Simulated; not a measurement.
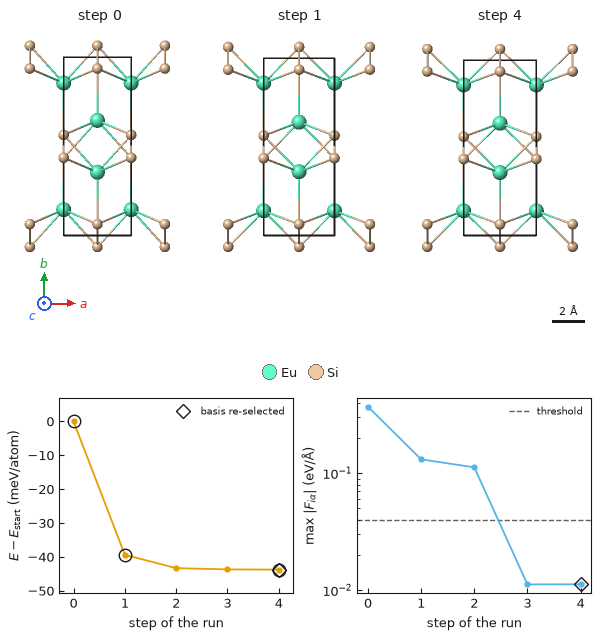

Frames of a relaxation of solid EuSi (built on the CrB type) (coarse preliminary run), marked on the history of the run. The picture is a ball-and-stick view of the conventional cell (2 times the calculation's cell), seen along the c axis. Lengths and directions refer to the drawn axes.

Level of theory: DFT PBE+U, scalar-relativistic, plane waves, PAW.

Input
```yaml
crystal:
  lattice:
    - [2.1525438511, -5.6881741011, 0.0]
    - [2.1525438511, 5.6881741011, 0.0]
    - [0.0, 0.0, 4.242062444]
  atoms:
    - { symbol: Eu, position: [0.85475, 0.14525, 0.25], spin: 7.62 }
    - { symbol: Eu, position: [0.14525, 0.85475, 0.75], spin: 7.62 }
    - { symbol: Si, position: [0.564, 0.436, 0.25] }
    - { symbol: Si, position: [0.436, 0.564, 0.75] }
basis:
  ecutwfc: 420
  ecutrho_ratio: 4
kpoints:
  mp_grid: { grid: [6, 6, 4] }
hamiltonian:
  xc: pbe
  hubbard: { sites: [{ species: Eu, l: f, u_eff: 6.0 }] }
scf:
  occupations: { method: gaussian, width: 0.05 }
  lower_state_search: "off"
output:
  forces: true
  stress: true
  eigenvalues: true
  populations: true
magnetization:
  spin_polarized: true
relax:
  f_tol: 0.04
  max_steps: 40
  cell: { stress_tol: 0.4, fix: [volume] }
checkpoint:
  read: start.run
  write: ck
  compress: false
  write_wavefunctions: false
  write_every: 100000
```

Command:
```bash
dft run input.yaml --threads 2 --pin off --max-ram 2662MiB --backend cpu --events-out ev --progress --plain --runs-dir out
```

**Describe the path.**

The largest moves relative to the cell, 0.050 Å, are those of Eu1 and Eu2. Eu1 goes along −b. Si stays in place. The drawn cell changes at constant volume: a 4.305 → 4.634 Å (+7.6 %), b 11.376 → 11.173 Å (−1.8 %), c 4.242 → 4.013 Å (−5.4 %). Among the contacts that change: Si3–Si4 2.573 → 2.464 Å, Eu1–Si3 3.209 → 3.256 Å, Eu1–Si4 3.160 → 3.183 Å, Eu1–Si3 (another image) 3.308 → 3.299 Å. The space group stays Cmcm (No. 63). After 3 accepted moves (4 points after the start) the energy has fallen by 43.7 meV per atom. The largest force component goes from 0.37 to 0.011 eV/Å. The pressure goes from −0.02 to 0.61 GPa. The SCF was repeated once at an unchanged geometry on a basis and grid sized afresh for the cell, which shifted the energy by 0.1 meV per atom at most. Cost: 68 s on 2 threads of Arm Neoverse V1, with other jobs on the host, peak memory 0.67 GiB. From step 0 to 1: Eu atoms move most (0.06 Å), energy −39.4 meV per atom. From step 1 to 4: energy −4.4 meV per atom.

| step | E − E(0), meV/atom | largest force component, eV/Å | pressure, GPa | note |
| --- | --- | --- | --- | --- |
| 0 | 0.00 | 0.3709 | -0.02 |  |
| 1 | -39.36 | 0.1315 | 0.64 |  |
| 2 | -43.29 | 0.1123 | 0.70 |  |
| 3 | -43.66 | 0.0112 | 0.61 |  |
| 4 | -43.73 | 0.0112 | 0.61 | same geometry, new basis |

Limits of the set-up: the k-point mesh is coarse for a cell with partly filled bands.
